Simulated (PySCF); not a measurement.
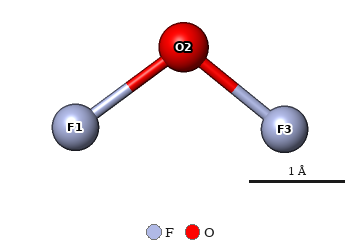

*The input geometry (ball-and-stick view, seen on its broad side; atoms are numbered from 1 in the order of the input).*

**Run report: OF2 (charge +1), geometry relaxation**

OF2 (oxygen difluoride), charge +1, multiplicity 2, computed with B3LYP/6-31G*, UKS (PySCF 2.14.0).

The atoms were displaced at random from an optimised geometry. The geometry is that of the parent species in another charge or spin state. Figures and captions count atoms from 1; the log counts them from 0 in places.

## Input (calc.py)
```python
import numpy
from pyscf import gto, dft, symm
from pyscf.hessian import thermo
from pyscf.geomopt.geometric_solver import kernel as optimise

mol = gto.Mole()
mol.atom = '''
F      1.836954    -0.700387     0.885875
O     -0.026568     1.029050     0.029206
F     -1.844256    -0.463066    -1.058798
'''
mol.charge = 1
mol.basis = '6-31g*'
mol.max_memory = 1860
mol.verbose = 3
mol.unit = 'bohr'
mol.spin = 1
mol.build()

mf = dft.UKS(mol, xc='b3lyp')
mf.grids.level = 4
mf.conv_tol = 1e-10
mf = mf.newton()
converged, mol_eq = optimise(mf, maxsteps=80)
print('converged:', converged)
print(mol_eq.tostring())

mf.reset(mol_eq)
mol = mol_eq
mf.kernel()
e_tot = mf.e_tot
print('E = %.10f Eh' % e_tot)
hess = mf.Hessian().kernel()
modes = thermo.harmonic_analysis(mol, hess)
print('frequencies (1/cm)', numpy.round(modes['freq_wavenumber'], 1))
symm.geom.TOLERANCE = 1e-3  # for the symmetry number
th = thermo.thermo(mf, modes['freq_au'], 298.15, 101325)
thermo.dump_thermo(mol, th)
```

Launched with:
```bash
OMP_NUM_THREADS=1 python calc.py
```

## Output
```
#|     Arguments passed to driver run_optimizer():      |#
customengine              <pyscf.geomopt.geometric_solver.PySCFEngine object>
maxiter                   80
----------------------------------------------------------
Custom engine selected.
Bonds will be generated from interatomic distances less than 1.20 times sum of covalent radii
9 internal coordinates being used (instead of 9 Cartesians)
Internal coordinate system (atoms numbered from 1):
Distance 1-2
Distance 2-3
Angle 1-2-3
Translation-X 1-3
Translation-Y 1-3
Translation-Z 1-3
Rotation-A 1-3
Rotation-B 1-3
Rotation-C 1-3
<class 'geometric.internal.Distance'> : 2
<class 'geometric.internal.Angle'> : 1
<class 'geometric.internal.TranslationX'> : 1
<class 'geometric.internal.TranslationY'> : 1
<class 'geometric.internal.TranslationZ'> : 1
<class 'geometric.internal.RotationA'> : 1
<class 'geometric.internal.RotationB'> : 1
<class 'geometric.internal.RotationC'> : 1
> ===== Optimization Info: ====
> Job type: Energy minimization
> Maximum number of optimization cycles: 80
> Initial / maximum trust radius (Angstrom): 0.100 / 0.300
> Convergence Criteria:
> Will converge when all 5 criteria are reached:
>  |Delta-E| < 1.00e-06
>  RMS-Grad  < 3.00e-04
>  Max-Grad  < 4.50e-04
>  RMS-Disp  < 1.20e-03
>  Max-Disp  < 1.80e-03
> === End Optimization Info ===

Geometry optimization cycle 1
Cartesian coordinates (Angstrom)
 Atom        New coordinates             dX        dY        dZ
   F   0.972074  -0.370629   0.468785    0.000000  0.000000  0.000000
   O  -0.014059   0.544550   0.015455    0.000000  0.000000  0.000000
   F  -0.975938  -0.245044  -0.560292    0.000000  0.000000  0.000000

WARN: HOMO -0.30887548507951 >= LUMO -0.30887548507951

converged SCF energy = -274.169569381056  <S^2> = 0.75358835  2S+1 = 2.0035851
--------------- SecondOrderUKS_Scanner gradients ---------------
         x                y                z
0 F     0.0342639597    -0.0375969712     0.0152944067
1 O    -0.0098278142     0.0636053916    -0.0001927195
2 F    -0.0244344389    -0.0260026849    -0.0150994972
----------------------------------------------
cycle 1: E = -274.169569381  dE = -274.17  norm(grad) = 0.092005
Step    0 : Gradient = 5.312e-02/6.436e-02 (rms/max) Energy = -274.1695693811
Hessian Eigenvalues: 5.00000e-02 5.00000e-02 5.00000e-02 ... 2.50000e-01 4.25071e-01 5.07491e-01

Geometry optimization cycle 2
Cartesian coordinates (Angstrom)
 Atom        New coordinates             dX        dY        dZ
   F   0.948765  -0.346599   0.458178   -0.023309  0.024030 -0.010607
   O  -0.006371   0.505082   0.016419    0.007688 -0.039468  0.000964
   F  -0.960371  -0.229788  -0.550719    0.015567  0.015256  0.009573
converged SCF energy = -274.17614598609  <S^2> = 0.75291319  2S+1 = 2.0029111
--------------- SecondOrderUKS_Scanner gradients ---------------
         x                y                z
0 F     0.0114921883    -0.0109134699     0.0052646232
1 O    -0.0075593337     0.0146115103    -0.0028713363
2 F    -0.0039324473    -0.0036935214    -0.0023927158
----------------------------------------------
cycle 2: E = -274.176145986  dE = -0.00657661  norm(grad) = 0.0243435
Step    1 : Displace = 3.375e-02/4.017e-02 (rms/max) Trust = 1.000e-01 (=) Grad = 1.405e-02/1.670e-02 (rms/max) E (change) = -274.1761459861 (-6.577e-03) Quality = 1.302
Hessian Eigenvalues: 5.00000e-02 5.00000e-02 5.00000e-02 ... 2.48895e-01 3.14250e-01 5.12752e-01

Geometry optimization cycle 3
Cartesian coordinates (Angstrom)
 Atom        New coordinates             dX        dY        dZ
   F   0.935222  -0.338105   0.451553   -0.013543  0.008494 -0.006625
   O  -0.000358   0.494500   0.018787    0.006014 -0.010582  0.002368
   F  -0.952860  -0.227895  -0.546486    0.007512  0.001893  0.004232
converged SCF energy = -274.176535306238  <S^2> = 0.75278566  2S+1 = 2.0027837
--------------- SecondOrderUKS_Scanner gradients ---------------
         x                y                z
0 F    -0.0026825845     0.0020146440    -0.0012680432
1 O    -0.0011301520    -0.0045387790    -0.0009633042
2 F     0.0038128254     0.0025287029     0.0022324044
----------------------------------------------
cycle 3: E = -274.176535306  dE = -0.00038932  norm(grad) = 0.00784757
Step    2 : Displace = 1.330e-02/1.730e-02 (rms/max) Trust = 1.414e-01 (+) Grad = 4.531e-03/5.091e-03 (rms/max) E (change) = -274.1765353062 (-3.893e-04) Quality = 0.768
Hessian Eigenvalues: 4.99999e-02 5.00000e-02 5.00000e-02 ... 2.44476e-01 3.67008e-01 5.66817e-01

Geometry optimization cycle 4
Cartesian coordinates (Angstrom)
 Atom        New coordinates             dX        dY        dZ
   F   0.939252  -0.338916   0.453596    0.004030 -0.000811  0.002043
   O  -0.000403   0.495537   0.018841   -0.000045  0.001037  0.000055
   F  -0.956846  -0.228228  -0.548609   -0.003987 -0.000332 -0.002123
converged SCF energy = -274.176573441278  <S^2> = 0.75281296  2S+1 = 2.002811
--------------- SecondOrderUKS_Scanner gradients ---------------
         x                y                z
0 F     0.0006116196    -0.0002018420     0.0003123768
1 O    -0.0011057014    -0.0005061246    -0.0006299703
2 F     0.0004941234     0.0007122252     0.0003185987
----------------------------------------------
cycle 4: E = -274.176573441  dE = -3.8135e-05  norm(grad) = 0.00180026
Step    3 : Displace = 3.771e-03/4.587e-03 (rms/max) Trust = 2.000e-01 (+) Grad = 1.039e-03/1.370e-03 (rms/max) E (change) = -274.1765734413 (-3.814e-05) Quality = 0.996
Hessian Eigenvalues: 4.99990e-02 5.00000e-02 5.00000e-02 ... 2.42084e-01 4.22592e-01 4.95629e-01

Geometry optimization cycle 5
Cartesian coordinates (Angstrom)
 Atom        New coordinates             dX        dY        dZ
   F   0.938313  -0.339106   0.453022   -0.000940 -0.000191 -0.000574
   O   0.000145   0.496442   0.019200    0.000548  0.000905  0.000359
   F  -0.956457  -0.229086  -0.548428    0.000390 -0.000859  0.000181
converged SCF energy = -274.176575832501  <S^2> = 0.75281407  2S+1 = 2.0028121
--------------- SecondOrderUKS_Scanner gradients ---------------
         x                y                z
0 F     0.0001600605    -0.0002726968     0.0000661279
1 O    -0.0004013634     0.0002190206    -0.0001968335
2 F     0.0002414729     0.0000582111     0.0001318135
----------------------------------------------
cycle 5: E = -274.176575833  dE = -2.39122e-06  norm(grad) = 0.000656684
Step    4 : Displace = 1.065e-03/1.176e-03 (rms/max) Trust = 2.828e-01 (+) Grad = 3.791e-04/4.978e-04 (rms/max) E (change) = -274.1765758325 (-2.391e-06) Quality = 1.069
Hessian Eigenvalues: 4.99735e-02 5.00000e-02 5.00000e-02 ... 2.63621e-01 3.59238e-01 4.99284e-01

Geometry optimization cycle 6
Cartesian coordinates (Angstrom)
 Atom        New coordinates             dX        dY        dZ
   F   0.938394  -0.338828   0.453013    0.000082  0.000279 -0.000008
   O   0.000481   0.496061   0.019343    0.000335 -0.000381  0.000142
   F  -0.956880  -0.229168  -0.548607   -0.000423 -0.000082 -0.000178
converged SCF energy = -274.176576201636  <S^2> = 0.75281381  2S+1 = 2.0028118
--------------- SecondOrderUKS_Scanner gradients ---------------
         x                y                z
0 F    -0.0000150517     0.0000303257    -0.0000031726
1 O     0.0000382915    -0.0000274898     0.0000179880
2 F    -0.0000230994     0.0000016572    -0.0000137050
----------------------------------------------
cycle 6: E = -274.176576202  dE = -3.69135e-07  norm(grad) = 6.65276e-05
```

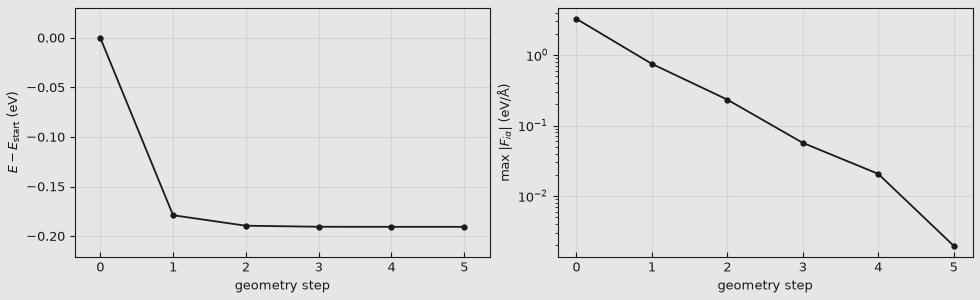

*Progress of the relaxation, step by step (steps are counted from 0).*

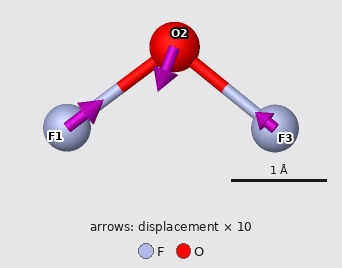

*The starting structure with the displacements as pink arrows, magnified 10 times (ball-and-stick view, seen on its broad side). The two geometries are laid on each other by the best rigid fit.*

The largest move after the best rigid fit is that of O2, 0.051 Å. Largest moves by element: O 0.051 Å, F 0.049 Å. Distances before and after: F1–O2 1.420 → 1.328 Å, O2–F3 1.371 → 1.329 Å. Among the angles that change: F1–O2–F3 104.5° → 107.8°. The energy falls by 0.191 eV in 5 geometry steps. Largest force component: 3.3 eV/Å at the start, 0.002 eV/Å at the end. (Atoms are counted from 1 in the order of the input.)

```
Step    5 : Displace = 4.312e-04/5.067e-04 (rms/max) Trust = 3.000e-01 (+) Grad = 3.841e-05/5.045e-05 (rms/max) E (change) = -274.1765762016 (-3.691e-07) Quality = 0.888
Hessian Eigenvalues: 4.99735e-02 5.00000e-02 5.00000e-02 ... 2.63621e-01 3.59238e-01 4.99284e-01
Converged! =D

converged: True
F           0.93839419       -0.33882769        0.45301328
O           0.00048087        0.49606130        0.01934275
F          -0.95687984       -0.22916819       -0.54860668

WARN: HOMO -0.295494286965926 >= LUMO -0.295494286965926

converged SCF energy = -274.17657620164  <S^2> = 0.75281381  2S+1 = 2.0028118
E = -274.1765762016 Eh
frequencies (1/cm) [ 551.8 1001.2 1114.4]
temperature 298.1500 [K]
pressure 101325.00 [Pa]
Rotational constants [GHz] 73.21663 11.54731 9.97423
Symmetry number 2
Zero-point energy (ZPE) 0.00608 [Eh]   15955.101 [J/mol]
                           tot       elec      trans        rot        vib
Entropy [J/mol/K]       249.972      5.763    158.494     82.818      2.897
Cv [J/mol/K]             32.389      0.000     12.472     12.472      7.445
Cp [J/mol/K]             40.703      0.000     20.786     12.472      7.445
Internal energy [J/mol]                      3718.434   3718.434  16608.154
Internal energy [Eh]   -274.16742  -274.17658
Enthalpy [J/mol]                             6197.391   3718.434  16608.154
Enthalpy [Eh]          -274.16647
Gibbs free energy [J/mol]                  -41057.663 -20973.806  15744.553
Gibbs free energy [Eh] -274.19486
```

## Trajectory as extended XYZ (Å, eV, eV/Å), 6 frames, from step=0 to step=5
```
3
Properties=species:S:1:pos:R:3:forces:R:3 step=0 energy=-7460.53405
F     0.9721   -0.3706    0.4688   -1.7619   1.9333  -0.7865
O    -0.0141    0.5445    0.0155    0.5054  -3.2707   0.0099
F    -0.9759   -0.2450   -0.5603    1.2565   1.3371   0.7764
3
Properties=species:S:1:pos:R:3:forces:R:3 step=1 energy=-7460.71301
F     0.9488   -0.3466    0.4582   -0.5910   0.5612  -0.2707
O    -0.0064    0.5051    0.0164    0.3887  -0.7514   0.1477
F    -0.9604   -0.2298   -0.5507    0.2022   0.1899   0.1230
3
Properties=species:S:1:pos:R:3:forces:R:3 step=2 energy=-7460.72360
F     0.9352   -0.3381    0.4516    0.1379  -0.1036   0.0652
O    -0.0004    0.4945    0.0188    0.0581   0.2334   0.0495
F    -0.9529   -0.2279   -0.5465   -0.1961  -0.1300  -0.1148
3
Properties=species:S:1:pos:R:3:forces:R:3 step=3 energy=-7460.72464
F     0.9393   -0.3389    0.4536   -0.0315   0.0104  -0.0161
O    -0.0004    0.4955    0.0188    0.0569   0.0260   0.0324
F    -0.9568   -0.2282   -0.5486   -0.0254  -0.0366  -0.0164
3
Properties=species:S:1:pos:R:3:forces:R:3 step=4 energy=-7460.72470
F     0.9383   -0.3391    0.4530   -0.0082   0.0140  -0.0034
O     0.0001    0.4964    0.0192    0.0206  -0.0113   0.0101
F    -0.9565   -0.2291   -0.5484   -0.0124  -0.0030  -0.0068
3
Properties=species:S:1:pos:R:3:forces:R:3 step=5 energy=-7460.72471
F     0.9384   -0.3388    0.4530    0.0008  -0.0016   0.0002
O     0.0005    0.4961    0.0193   -0.0020   0.0014  -0.0009
F    -0.9569   -0.2292   -0.5486    0.0012  -0.0001   0.0007
```

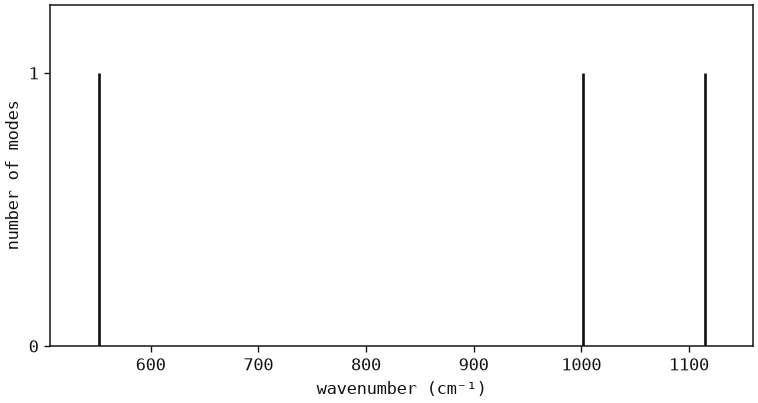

*Harmonic vibrational wavenumbers from the force constants; neighbouring modes closer than 3 cm⁻¹ are counted in one stick.*

3 modes from 552 to 1114 cm⁻¹, none imaginary.

## Key numbers

```csv
quantity,value
outcome,converged
total energy,−274.176576 hartree
basis functions,42
⟨S²⟩,0.753
zero-point energy,0.006077 hartree
"wavenumbers, lowest and highest",552 and 1114 cm⁻¹
hardware,"1 thread of Arm Neoverse V1, 24 GiB of memory available, shared host"
wall time,76 s
peak memory,0.8 GiB
```

## Notes

Further notes kept with the run: dipole of an ion depends on the origin.
